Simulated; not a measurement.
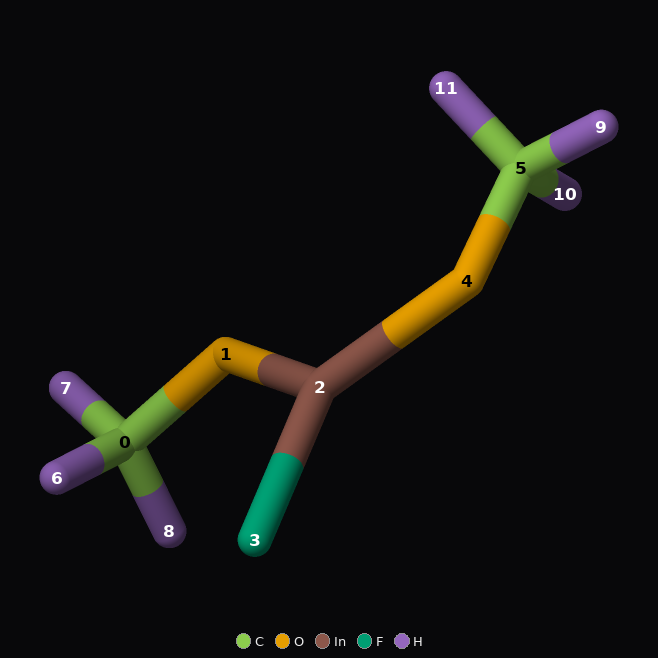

Starting geometry of the run. Atoms are numbered from 0, in the order of the input.

Input file:

```yaml
crystal:
  periodic: [false, false, false]
  atoms:
    - {symbol: C, position_ang: [0.065717, -2.599911, 0.307271]}
    - {symbol: O, position_ang: [0.416677, -1.234635, 0.241951]}
    - {symbol: In, position_ang: [-0.850261, 0.125777, -0.396176]}
    - {symbol: F, position_ang: [-2.543108, -0.552398, -1.065419]}
    - {symbol: O, position_ang: [-0.563900, 2.061288, -0.456700]}
    - {symbol: C, position_ang: [0.634191, 2.648578, 0.001810]}
    - {symbol: H, position_ang: [-0.501514, -2.944113, -0.565014]}
    - {symbol: H, position_ang: [0.991423, -3.181596, 0.358649]}
    - {symbol: H, position_ang: [-0.525230, -2.824301, 1.203132]}
    - {symbol: H, position_ang: [0.545571, 3.729836, -0.139564]}
    - {symbol: H, position_ang: [0.816378, 2.463438, 1.067262]}
    - {symbol: H, position_ang: [1.514055, 2.308027, -0.557192]}
basis:
  gaussian: {orbitals: def2-SVP}
hamiltonian: {xc: {name: r2SCAN}, dispersion: d3bjatm}
md: {timestep: 1 fs, n_steps: 50, ensemble: nvt_langevin, temperature: 300, initial_velocities: maxwell_boltzmann, friction: 0.01, seed: 338}
```

It was started with:

```sh
dft run in.yaml --threads 4 --pin off --events-out ev --progress --plain --max-ram 11315MiB
```

What the program printed (its end):

```
mean field -14146.92591423 eV, -519.8899382170 hartree, gradient 2.3e-5 eV, S^2 0.000000; 1 other end points of the search recorded, 0 dependent functions left out
the calculation of the forces begins
reference -14146.92593132 eV, -519.8899388453 hartree; 32, 32 occupied and 94, 94 virtual orbitals, 1414 factors
md step    50: t =    50.00 fs  T =   226.0 K  F+E_penalty+E_count = -14146.98223492 eV  E_kin = 0.350576 eV  (30 SCF iters)
Total energy: -14146.98225201 eV, -519.8920085925 hartree
Atom 0 at     0.192938    -2.560542     0.603420 Å, force    -0.264603    -0.087486     0.754210 eV/Å
Atom 1 at     0.532193    -1.201688     0.366367 Å, force    -0.542174    -0.010982    -0.060331 eV/Å
Atom 2 at    -0.866198     0.112116    -0.361704 Å, force     0.418049    -1.507165     0.010879 eV/Å
Atom 3 at    -2.459991    -0.710965    -1.193203 Å, force     0.308034     0.257054     0.259476 eV/Å
Atom 4 at    -0.465380     2.003865    -0.623800 Å, force     0.329447     0.333091    -0.296500 eV/Å
Atom 5 at     0.518464     2.788373    -0.001828 Å, force    -0.581855    -0.208393     2.561207 eV/Å
Atom 6 at     0.134744    -3.169854    -0.318950 Å, force    -0.135635     0.124665    -0.067091 eV/Å
Atom 7 at     0.978355    -3.058953     1.242094 Å, force    -0.327656     0.574403    -0.342084 eV/Å
Atom 8 at    -0.779700    -2.671590     1.173498 Å, force     0.635140    -0.050889    -0.467169 eV/Å
Atom 9 at     0.197870     3.795101    -0.206803 Å, force     0.431194     1.093197    -0.642579 eV/Å
Atom 10 at     0.409362     2.805020     1.159689 Å, force     0.313282    -0.451352    -1.350957 eV/Å
Atom 11 at     1.599508     2.595351    -0.211478 Å, force    -0.583224    -0.066142    -0.359061 eV/Å
Dipole moment:     0.232427     0.136235     0.347049 e Å
```

Self-consistency was reached.

Cost: a run of the calculation behind this (12 atoms in its input) took 2.6 min of wall time on 4 threads of Arm Neoverse V2. The host was shared, so the time is rough. The program was a development build.
